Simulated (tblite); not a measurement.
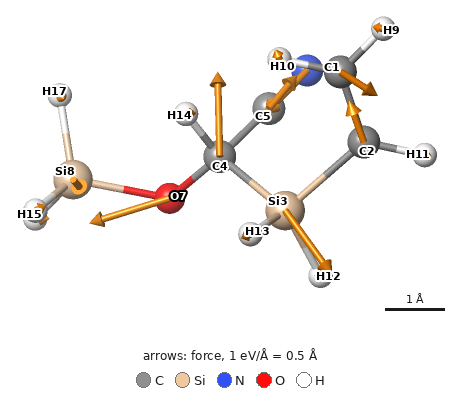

Starting geometry of C4H9NOSi2 with the computed forces as orange arrows. Style: ball-and-stick. Shown at a tilt.

The calculation used GFN2-xTB geometry optimisation, gas phase in tblite 0.8.0. 

What follows when this structure is relaxed?

It isn't relaxed: the largest force vector, on a C atom, is 3.11 eV/Å. The final displacements have little in common with the starting forces (cosine between the two patterns 0.08). The energy falls by 16.4 kcal/mol in 189 geometry steps. The atom that moves furthest after the best rigid fit is an H atom (1.29 Å). By element the largest moves are H 1.29 Å, N 1.06 Å, C 0.79 Å, O 0.54 Å, Si 0.27 Å. Some distances before and after: C–Si 1.823 → 1.931 Å, O–Si 1.689 → 1.627 Å, C–O 1.361 → 1.414 Å, C–C 1.482 → 1.431 Å. Among the angles between lasting bonds that change: Si–C–O 117.7° → 102.3°, C–C–Si 115.9° → 126.1°, C–O–Si 118.6° → 128.8°. Among other motions, groups turn about C–Si by about 60°, C–O by about 50°. Cost: 1.6 s on 1 thread of Arm Neoverse V1 (shared host).
